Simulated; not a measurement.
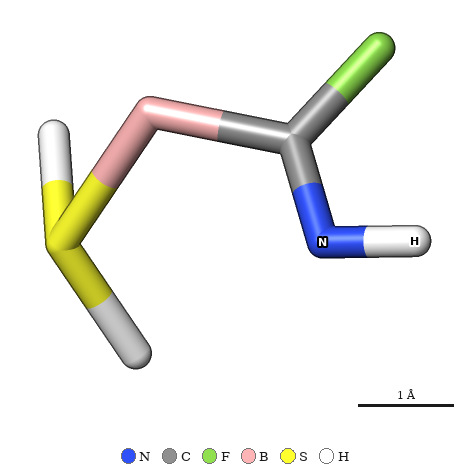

Fig. 1: The input geometry (stick view, seen at a tilt). Bond lengths as drawn: B–C 1.56 Å, B–S 1.83 Å, C–F 1.36 Å, C–N 1.28 Å, H–N 1.04 Å and H–S 1.42 to 1.48 Å.

**CH₃BFNS: molecular dynamics (part 1 of 4)**

The run: molecular dynamics of CH₃BFNS. Method and program: RKS PBE-D4/def2-SVP.

It belongs to a series of runs on one base structure; here: dynamics from the highest image of the converged band.

### The input
```yaml
crystal:
  periodic: [false, false, false]
  atoms:
    - { symbol: "N", position_ang: [-0.430968, 1.408393, 0.440066] }
    - { symbol: C, position_ang: [0.483417, 0.539321, 0.63404] }
    - { symbol: F, position_ang: [1.161399, 0.424691, 1.81226] }
    - { symbol: B, position_ang: [0.969669, -0.318554, -0.570728] }
    - { symbol: S, position_ang: [-0.366448, -1.084551, -1.550704] }
    - { symbol: H, position_ang: [-0.498196, 2.098535, 1.210789] }
    - { symbol: H, position_ang: [0.506089, -2.087964, -1.052253] }
    - { symbol: H, position_ang: [-1.732862, -1.036971, -0.979371] }
basis:
  gaussian: { orbitals: def2-SVP }
hamiltonian:
  xc: pbe
  dispersion: d4
md:
  timestep: 0.5
  n_steps: 200
  ensemble: nve
  temperature: 300.0
  initial_velocities: maxwell_boltzmann
  seed: 5084
```

Machine: 2 threads of AMD EPYC (Zen 5), 16 GiB of memory available, shared host.

Launched with:
```bash
dft run input.yaml --threads 2 --pin off --max-ram 3072MiB --backend cpu --events-out ev --progress --plain --runs-dir out
```

### What the program printed
```
Engine: dft, x86_64-unknown-linux-gnu
Functional definition: PBE
  parameter kappa = 0.804
  parameter beta = 0.06672455060314922
  exchange = pbe_x(kappa = kappa, mu = beta*pi^2/3)
  correlation = pbe_c(beta = beta)
1011 factors; their error is unknown
mean field evaluation 1: about -16771.5575 eV, gradient 6.0e1 eV
mean field evaluation 2: about -16641.8362 eV, gradient 1.7e2 eV
mean field evaluation 4: about -16778.7377 eV, gradient 2.6e1 eV
mean field evaluation 8: about -16781.0153 eV, gradient 7.7e-1 eV
mean field evaluation 16: about -16780.9524 eV, gradient 7.4e-4 eV
mean field -16780.95238365 eV, -616.6886255612 hartree, gradient 6.6e-5 eV, S^2 0.000000; 0 other end points of the search recorded, 0 dependent functions left out
the calculation of the forces begins
reference -16780.95241494 eV, -616.6886267111 hartree; 23, 23 occupied and 66, 66 virtual orbitals, 1011 factors
md step     0: t =     0.00 fs  T =   300.0 K  F+E_penalty+E_count = -16781.12906069 eV  E_kin = 0.232668 eV  conserved = -16780.89639269 eV  (30 SCF iters)
these checks for a lower state are left out or cut short: starts, cluster_reference, orbital_swaps, neighbouring_geometries, increment
1011 factors; their error is unknown
mean field -16780.94963805 eV, -616.6885246620 hartree, gradient 2.3e-5 eV, S^2 0.000000; 0 other end points of the search recorded, 0 dependent functions left out
the calculation of the forces begins
reference -16780.94966930 eV, -616.6885258105 hartree; 23, 23 occupied and 66, 66 virtual orbitals, 1011 factors
md step     1: t =     0.50 fs  T =   296.7 K  F+E_penalty+E_count = -16781.12644387 eV  E_kin = 0.230073 eV  conserved = -16780.89637108 eV  (33 SCF iters, 3 dispersion substeps)
[... from here on the SCF iterations and repeated set-up lines of each step are left out, up to the last step ...]
md step     2: t =     1.00 fs  T =   287.5 K  F+E_penalty+E_count = -16781.11928540 eV  E_kin = 0.222983 eV  conserved = -16780.89630232 eV  (32 SCF iters, 3 dispersion substeps)
md step     3: t =     1.50 fs  T =   273.9 K  F+E_penalty+E_count = -16781.10866583 eV  E_kin = 0.212462 eV  conserved = -16780.89620366 eV  (32 SCF iters, 3 dispersion substeps)
md step     4: t =     2.00 fs  T =   257.9 K  F+E_penalty+E_count = -16781.09613058 eV  E_kin = 0.200029 eV  conserved = -16780.89610115 eV  (33 SCF iters, 3 dispersion substeps)
md step     5: t =     2.50 fs  T =   241.5 K  F+E_penalty+E_count = -16781.08328925 eV  E_kin = 0.187270 eV  conserved = -16780.89601920 eV  (34 SCF iters, 3 dispersion substeps)
md step     6: t =     3.00 fs  T =   226.3 K  F+E_penalty+E_count = -16781.07144456 eV  E_kin = 0.175475 eV  conserved = -16780.89596937 eV  (34 SCF iters, 3 dispersion substeps)
md step     7: t =     3.50 fs  T =   213.3 K  F+E_penalty+E_count = -16781.06140708 eV  E_kin = 0.165458 eV  conserved = -16780.89594883 eV  (33 SCF iters, 3 dispersion substeps)
md step     8: t =     4.00 fs  T =   203.2 K  F+E_penalty+E_count = -16781.05353619 eV  E_kin = 0.157592 eV  conserved = -16780.89594468 eV  (34 SCF iters, 3 dispersion substeps)
md step     9: t =     4.50 fs  T =   196.0 K  F+E_penalty+E_count = -16781.04793030 eV  E_kin = 0.151986 eV  conserved = -16780.89594420 eV  (34 SCF iters, 3 dispersion substeps)
md step    10: t =     5.00 fs  T =   191.7 K  F+E_penalty+E_count = -16781.04462281 eV  E_kin = 0.148682 eV  conserved = -16780.89594121 eV  (34 SCF iters, 3 dispersion substeps)
md step    11: t =     5.50 fs  T =   190.5 K  F+E_penalty+E_count = -16781.04368023 eV  E_kin = 0.147743 eV  conserved = -16780.89593721 eV  (34 SCF iters, 3 dispersion substeps)
md step    12: t =     6.00 fs  T =   192.4 K  F+E_penalty+E_count = -16781.04518078 eV  E_kin = 0.149242 eV  conserved = -16780.89593863 eV  (34 SCF iters, 3 dispersion substeps)
md step    13: t =     6.50 fs  T =   197.5 K  F+E_penalty+E_count = -16781.04911689 eV  E_kin = 0.153165 eV  conserved = -16780.89595207 eV  (34 SCF iters, 3 dispersion substeps)
md step    14: t =     7.00 fs  T =   205.4 K  F+E_penalty+E_count = -16781.05529021 eV  E_kin = 0.159309 eV  conserved = -16780.89598123 eV  (34 SCF iters, 3 dispersion substeps)
md step    15: t =     7.50 fs  T =   215.6 K  F+E_penalty+E_count = -16781.06325222 eV  E_kin = 0.167227 eV  conserved = -16780.89602507 eV  (34 SCF iters, 3 dispersion substeps)
md step    16: t =     8.00 fs  T =   227.2 K  F+E_penalty+E_count = -16781.07232031 eV  E_kin = 0.176243 eV  conserved = -16780.89607731 eV  (34 SCF iters, 3 dispersion substeps)
md step    17: t =     8.50 fs  T =   239.2 K  F+E_penalty+E_count = -16781.08167729 eV  E_kin = 0.185549 eV  conserved = -16780.89612809 eV  (36 SCF iters, 3 dispersion substeps)
md step    18: t =     9.00 fs  T =   250.6 K  F+E_penalty+E_count = -16781.09053880 eV  E_kin = 0.194374 eV  conserved = -16780.89616446 eV  (34 SCF iters, 3 dispersion substeps)
md step    19: t =     9.50 fs  T =   260.7 K  F+E_penalty+E_count = -16781.09835950 eV  E_kin = 0.202185 eV  conserved = -16780.89617437 eV  (34 SCF iters, 3 dispersion substeps)
md step    20: t =    10.00 fs  T =   269.3 K  F+E_penalty+E_count = -16781.10501821 eV  E_kin = 0.208866 eV  conserved = -16780.89615206 eV  (34 SCF iters, 3 dispersion substeps)
md step    21: t =    10.50 fs  T =   277.0 K  F+E_penalty+E_count = -16781.11090490 eV  E_kin = 0.214803 eV  conserved = -16780.89610195 eV  (34 SCF iters, 3 dispersion substeps)
md step    22: t =    11.00 fs  T =   284.7 K  F+E_penalty+E_count = -16781.11684575 eV  E_kin = 0.220806 eV  conserved = -16780.89604010 eV  (33 SCF iters, 3 dispersion substeps)
md step    23: t =    11.50 fs  T =   293.8 K  F+E_penalty+E_count = -16781.12385244 eV  E_kin = 0.227864 eV  conserved = -16780.89598878 eV  (35 SCF iters, 3 dispersion substeps)
md step    24: t =    12.00 fs  T =   305.3 K  F+E_penalty+E_count = -16781.13277460 eV  E_kin = 0.236807 eV  conserved = -16780.89596759 eV  (35 SCF iters, 3 dispersion substeps)
md step    25: t =    12.50 fs  T =   319.8 K  F+E_penalty+E_count = -16781.14399990 eV  E_kin = 0.248017 eV  conserved = -16780.89598319 eV  (35 SCF iters, 3 dispersion substeps)
md step    26: t =    13.00 fs  T =   336.9 K  F+E_penalty+E_count = -16781.15734613 eV  E_kin = 0.261319 eV  conserved = -16780.89602730 eV  (35 SCF iters, 3 dispersion substeps)
md step    27: t =    13.50 fs  T =   356.0 K  F+E_penalty+E_count = -16781.17218684 eV  E_kin = 0.276105 eV  conserved = -16780.89608148 eV  (35 SCF iters, 3 dispersion substeps)
md step    28: t =    14.00 fs  T =   376.0 K  F+E_penalty+E_count = -16781.18773034 eV  E_kin = 0.291603 eV  conserved = -16780.89612778 eV  (35 SCF iters, 3 dispersion substeps)
md step    29: t =    14.50 fs  T =   396.0 K  F+E_penalty+E_count = -16781.20329695 eV  E_kin = 0.307140 eV  conserved = -16780.89615692 eV  (35 SCF iters, 3 dispersion substeps)
md step    30: t =    15.00 fs  T =   415.6 K  F+E_penalty+E_count = -16781.21846732 eV  E_kin = 0.322296 eV  conserved = -16780.89617089 eV  (35 SCF iters, 3 dispersion substeps)
md step    31: t =    15.50 fs  T =   434.4 K  F+E_penalty+E_count = -16781.23305982 eV  E_kin = 0.336880 eV  conserved = -16780.89617968 eV  (35 SCF iters, 3 dispersion substeps)
md step    32: t =    16.00 fs  T =   452.3 K  F+E_penalty+E_count = -16781.24698119 eV  E_kin = 0.350786 eV  conserved = -16780.89619568 eV  (35 SCF iters, 3 dispersion substeps)
md step    33: t =    16.50 fs  T =   469.1 K  F+E_penalty+E_count = -16781.26003557 eV  E_kin = 0.363807 eV  conserved = -16780.89622898 eV  (35 SCF iters, 3 dispersion substeps)
md step    34: t =    17.00 fs  T =   484.2 K  F+E_penalty+E_count = -16781.27177051 eV  E_kin = 0.375488 eV  conserved = -16780.89628265 eV  (35 SCF iters, 3 dispersion substeps)
md step    35: t =    17.50 fs  T =   496.5 K  F+E_penalty+E_count = -16781.28141928 eV  E_kin = 0.385066 eV  conserved = -16780.89635320 eV  (34 SCF iters, 3 dispersion substeps)
md step    36: t =    18.00 fs  T =   504.8 K  F+E_penalty+E_count = -16781.28795737 eV  E_kin = 0.391527 eV  conserved = -16780.89642991 eV  (35 SCF iters, 3 dispersion substeps)
md step    37: t =    18.50 fs  T =   507.7 K  F+E_penalty+E_count = -16781.29027514 eV  E_kin = 0.393779 eV  conserved = -16780.89649572 eV  (35 SCF iters, 3 dispersion substeps)
md step    38: t =    19.00 fs  T =   504.0 K  F+E_penalty+E_count = -16781.28744480 eV  E_kin = 0.390914 eV  conserved = -16780.89653072 eV  (36 SCF iters, 3 dispersion substeps)
md step    39: t =    19.50 fs  T =   493.2 K  F+E_penalty+E_count = -16781.27903083 eV  E_kin = 0.382514 eV  conserved = -16780.89651670 eV  (34 SCF iters, 3 dispersion substeps)
md step    40: t =    20.00 fs  T =   475.7 K  F+E_penalty+E_count = -16781.26536596 eV  E_kin = 0.368922 eV  conserved = -16780.89644384 eV  (34 SCF iters, 3 dispersion substeps)
md step    41: t =    20.50 fs  T =   453.1 K  F+E_penalty+E_count = -16781.24769027 eV  E_kin = 0.351373 eV  conserved = -16780.89631741 eV  (34 SCF iters, 3 dispersion substeps)
md step    42: t =    21.00 fs  T =   427.9 K  F+E_penalty+E_count = -16781.22805776 eV  E_kin = 0.331898 eV  conserved = -16780.89615979 eV  (34 SCF iters, 3 dispersion substeps)
md step    43: t =    21.50 fs  T =   403.5 K  F+E_penalty+E_count = -16781.20897764 eV  E_kin = 0.312971 eV  conserved = -16780.89600668 eV  (34 SCF iters, 3 dispersion substeps)
md step    44: t =    22.00 fs  T =   382.9 K  F+E_penalty+E_count = -16781.19285911 eV  E_kin = 0.296963 eV  conserved = -16780.89589564 eV  (34 SCF iters, 3 dispersion substeps)
md step    45: t =    22.50 fs  T =   368.2 K  F+E_penalty+E_count = -16781.18143551 eV  E_kin = 0.285584 eV  conserved = -16780.89585192 eV  (34 SCF iters, 3 dispersion substeps)
md step    46: t =    23.00 fs  T =   360.4 K  F+E_penalty+E_count = -16781.17537924 eV  E_kin = 0.279500 eV  conserved = -16780.89587927 eV  (34 SCF iters, 3 dispersion substeps)
md step    47: t =    23.50 fs  T =   358.8 K  F+E_penalty+E_count = -16781.17424659 eV  E_kin = 0.278286 eV  conserved = -16780.89596021 eV  (33 SCF iters, 3 dispersion substeps)
md step    48: t =    24.00 fs  T =   361.9 K  F+E_penalty+E_count = -16781.17674799 eV  E_kin = 0.280683 eV  conserved = -16780.89606500 eV  (33 SCF iters, 3 dispersion substeps)
md step    49: t =    24.50 fs  T =   367.5 K  F+E_penalty+E_count = -16781.18120752 eV  E_kin = 0.285044 eV  conserved = -16780.89616318 eV  (34 SCF iters, 3 dispersion substeps)
md step    50: t =    25.00 fs  T =   373.7 K  F+E_penalty+E_count = -16781.18602952 eV  E_kin = 0.289795 eV  conserved = -16780.89623426 eV  (34 SCF iters, 3 dispersion substeps)
md step    51: t =    25.50 fs  T =   378.8 K  F+E_penalty+E_count = -16781.19002382 eV  E_kin = 0.293754 eV  conserved = -16780.89627030 eV  (34 SCF iters, 3 dispersion substeps)
md step    52: t =    26.00 fs  T =   382.0 K  F+E_penalty+E_count = -16781.19253462 eV  E_kin = 0.296260 eV  conserved = -16780.89627499 eV  (34 SCF iters, 3 dispersion substeps)
md step    53: t =    26.50 fs  T =   383.1 K  F+E_penalty+E_count = -16781.19338993 eV  E_kin = 0.297131 eV  conserved = -16780.89625886 eV  (34 SCF iters, 3 dispersion substeps)
md step    54: t =    27.00 fs  T =   382.3 K  F+E_penalty+E_count = -16781.19273890 eV  E_kin = 0.296504 eV  conserved = -16780.89623502 eV  (34 SCF iters, 3 dispersion substeps)
md step    55: t =    27.50 fs  T =   379.9 K  F+E_penalty+E_count = -16781.19085288 eV  E_kin = 0.294638 eV  conserved = -16780.89621483 eV  (34 SCF iters, 3 dispersion substeps)
md step    56: t =    28.00 fs  T =   376.2 K  F+E_penalty+E_count = -16781.18795925 eV  E_kin = 0.291755 eV  conserved = -16780.89620377 eV  (34 SCF iters, 3 dispersion substeps)
md step    57: t =    28.50 fs  T =   371.3 K  F+E_penalty+E_count = -16781.18416118 eV  E_kin = 0.287961 eV  conserved = -16780.89620030 eV  (34 SCF iters, 3 dispersion substeps)
md step    58: t =    29.00 fs  T =   365.2 K  F+E_penalty+E_count = -16781.17946514 eV  E_kin = 0.283268 eV  conserved = -16780.89619706 eV  (34 SCF iters, 3 dispersion substeps)
md step    59: t =    29.50 fs  T =   358.1 K  F+E_penalty+E_count = -16781.17390239 eV  E_kin = 0.277720 eV  conserved = -16780.89618289 eV  (34 SCF iters, 3 dispersion substeps)
md step    60: t =    30.00 fs  T =   350.1 K  F+E_penalty+E_count = -16781.16769378 eV  E_kin = 0.271544 eV  conserved = -16780.89615004 eV  (34 SCF iters, 3 dispersion substeps)
md step    61: t =    30.50 fs  T =   342.0 K  F+E_penalty+E_count = -16781.16136449 eV  E_kin = 0.265265 eV  conserved = -16780.89609942 eV  (35 SCF iters, 3 dispersion substeps)
md step    62: t =    31.00 fs  T =   334.8 K  F+E_penalty+E_count = -16781.15572160 eV  E_kin = 0.259678 eV  conserved = -16780.89604324 eV  (34 SCF iters, 3 dispersion substeps)
md step    63: t =    31.50 fs  T =   329.6 K  F+E_penalty+E_count = -16781.15165827 eV  E_kin = 0.255657 eV  conserved = -16780.89600168 eV  (35 SCF iters, 3 dispersion substeps)
md step    64: t =    32.00 fs  T =   327.3 K  F+E_penalty+E_count = -16781.14984342 eV  E_kin = 0.253851 eV  conserved = -16780.89599291 eV  (35 SCF iters, 3 dispersion substeps)
md step    65: t =    32.50 fs  T =   328.0 K  F+E_penalty+E_count = -16781.15044417 eV  E_kin = 0.254420 eV  conserved = -16780.89602369 eV  (35 SCF iters, 3 dispersion substeps)
md step    66: t =    33.00 fs  T =   331.3 K  F+E_penalty+E_count = -16781.15302819 eV  E_kin = 0.256943 eV  conserved = -16780.89608489 eV  (35 SCF iters, 3 dispersion substeps)
md step    67: t =    33.50 fs  T =   335.9 K  F+E_penalty+E_count = -16781.15670449 eV  E_kin = 0.260548 eV  conserved = -16780.89615645 eV  (35 SCF iters, 3 dispersion substeps)
md step    68: t =    34.00 fs  T =   340.7 K  F+E_penalty+E_count = -16781.16042940 eV  E_kin = 0.264212 eV  conserved = -16780.89621714 eV  (35 SCF iters, 3 dispersion substeps)
md step    69: t =    34.50 fs  T =   344.4 K  F+E_penalty+E_count = -16781.16333336 eV  E_kin = 0.267081 eV  conserved = -16780.89625267 eV  (35 SCF iters, 3 dispersion substeps)
md step    70: t =    35.00 fs  T =   346.4 K  F+E_penalty+E_count = -16781.16494580 eV  E_kin = 0.268688 eV  conserved = -16780.89625773 eV  (35 SCF iters, 3 dispersion substeps)
md step    71: t =    35.50 fs  T =   346.9 K  F+E_penalty+E_count = -16781.16527785 eV  E_kin = 0.269044 eV  conserved = -16780.89623431 eV  (35 SCF iters, 3 dispersion substeps)
md step    72: t =    36.00 fs  T =   346.3 K  F+E_penalty+E_count = -16781.16478896 eV  E_kin = 0.268601 eV  conserved = -16780.89618794 eV  (35 SCF iters, 3 dispersion substeps)
md step    73: t =    36.50 fs  T =   345.8 K  F+E_penalty+E_count = -16781.16428654 eV  E_kin = 0.268160 eV  conserved = -16780.89612669 eV  (35 SCF iters, 3 dispersion substeps)
md step    74: t =    37.00 fs  T =   346.5 K  F+E_penalty+E_count = -16781.16478344 eV  E_kin = 0.268722 eV  conserved = -16780.89606139 eV  (35 SCF iters, 3 dispersion substeps)
md step    75: t =    37.50 fs  T =   349.8 K  F+E_penalty+E_count = -16781.16731451 eV  E_kin = 0.271308 eV  conserved = -16780.89600628 eV  (35 SCF iters, 3 dispersion substeps)
md step    76: t =    38.00 fs  T =   356.8 K  F+E_penalty+E_count = -16781.17271330 eV  E_kin = 0.276737 eV  conserved = -16780.89597659 eV  (35 SCF iters, 3 dispersion substeps)
md step    77: t =    38.50 fs  T =   368.0 K  F+E_penalty+E_count = -16781.18138818 eV  E_kin = 0.285405 eV  conserved = -16780.89598298 eV  (33 SCF iters, 3 dispersion substeps)
md step    78: t =    39.00 fs  T =   383.1 K  F+E_penalty+E_count = -16781.19317937 eV  E_kin = 0.297154 eV  conserved = -16780.89602487 eV  (32 SCF iters, 3 dispersion substeps)
md step    79: t =    39.50 fs  T =   401.4 K  F+E_penalty+E_count = -16781.20738343 eV  E_kin = 0.311294 eV  conserved = -16780.89608955 eV  (32 SCF iters, 3 dispersion substeps)
md step    80: t =    40.00 fs  T =   421.4 K  F+E_penalty+E_count = -16781.22295960 eV  E_kin = 0.326802 eV  conserved = -16780.89615726 eV  (33 SCF iters, 3 dispersion substeps)
md step    81: t =    40.50 fs  T =   441.8 K  F+E_penalty+E_count = -16781.23882798 eV  E_kin = 0.342616 eV  conserved = -16780.89621228 eV  (33 SCF iters, 3 dispersion substeps)
md step    82: t =    41.00 fs  T =   461.4 K  F+E_penalty+E_count = -16781.25409899 eV  E_kin = 0.357847 eV  conserved = -16780.89625212 eV  (33 SCF iters, 3 dispersion substeps)
md step    83: t =    41.50 fs  T =   479.4 K  F+E_penalty+E_count = -16781.26811207 eV  E_kin = 0.371827 eV  conserved = -16780.89628515 eV  (34 SCF iters, 3 dispersion substeps)
md step    84: t =    42.00 fs  T =   495.1 K  F+E_penalty+E_count = -16781.28030834 eV  E_kin = 0.383986 eV  conserved = -16780.89632230 eV  (34 SCF iters, 3 dispersion substeps)
md step    85: t =    42.50 fs  T =   507.7 K  F+E_penalty+E_count = -16781.29007984 eV  E_kin = 0.393716 eV  conserved = -16780.89636386 eV  (34 SCF iters, 3 dispersion substeps)
md step    86: t =    43.00 fs  T =   516.2 K  F+E_penalty+E_count = -16781.29676445 eV  E_kin = 0.400366 eV  conserved = -16780.89639861 eV  (34 SCF iters, 3 dispersion substeps)
md step    87: t =    43.50 fs  T =   520.2 K  F+E_penalty+E_count = -16781.29982325 eV  E_kin = 0.403414 eV  conserved = -16780.89640963 eV  (33 SCF iters, 3 dispersion substeps)
md step    88: t =    44.00 fs  T =   519.3 K  F+E_penalty+E_count = -16781.29910317 eV  E_kin = 0.402719 eV  conserved = -16780.89638418 eV  (34 SCF iters, 3 dispersion substeps)
md step    89: t =    44.50 fs  T =   514.1 K  F+E_penalty+E_count = -16781.29502709 eV  E_kin = 0.398705 eV  conserved = -16780.89632227 eV  (33 SCF iters, 3 dispersion substeps)
md step    90: t =    45.00 fs  T =   505.9 K  F+E_penalty+E_count = -16781.28859697 eV  E_kin = 0.392362 eV  conserved = -16780.89623516 eV  (34 SCF iters, 3 dispersion substeps)
md step    91: t =    45.50 fs  T =   496.5 K  F+E_penalty+E_count = -16781.28121118 eV  E_kin = 0.385069 eV  conserved = -16780.89614253 eV  (34 SCF iters, 3 dispersion substeps)
md step    92: t =    46.00 fs  T =   487.8 K  F+E_penalty+E_count = -16781.27436302 eV  E_kin = 0.378299 eV  conserved = -16780.89606352 eV  (34 SCF iters, 3 dispersion substeps)
md step    93: t =    46.50 fs  T =   481.4 K  F+E_penalty+E_count = -16781.26932996 eV  E_kin = 0.373317 eV  conserved = -16780.89601322 eV  (34 SCF iters, 3 dispersion substeps)
md step    94: t =    47.00 fs  T =   478.3 K  F+E_penalty+E_count = -16781.26693038 eV  E_kin = 0.370931 eV  conserved = -16780.89599946 eV  (34 SCF iters, 3 dispersion substeps)
md step    95: t =    47.50 fs  T =   478.9 K  F+E_penalty+E_count = -16781.26739875 eV  E_kin = 0.371378 eV  conserved = -16780.89602106 eV  (34 SCF iters, 3 dispersion substeps)
md step    96: t =    48.00 fs  T =   482.7 K  F+E_penalty+E_count = -16781.27039907 eV  E_kin = 0.374330 eV  conserved = -16780.89606955 eV  (34 SCF iters, 3 dispersion substeps)
md step    97: t =    48.50 fs  T =   488.7 K  F+E_penalty+E_count = -16781.27516330 eV  E_kin = 0.379034 eV  conserved = -16780.89612960 eV  (34 SCF iters, 3 dispersion substeps)
md step    98: t =    49.00 fs  T =   495.8 K  F+E_penalty+E_count = -16781.28072800 eV  E_kin = 0.384543 eV  conserved = -16780.89618467 eV  (34 SCF iters, 3 dispersion substeps)
md step    99: t =    49.50 fs  T =   502.8 K  F+E_penalty+E_count = -16781.28620306 eV  E_kin = 0.389983 eV  conserved = -16780.89622035 eV  (34 SCF iters, 3 dispersion substeps)
```

Run time: the PBE-D4/def2-SVP dynamics run behind this (8 atoms in its input) took 90 s of wall time on 2 threads of AMD EPYC 9R45 (Zen 5). The machine was shared with other jobs. The program was a development build.
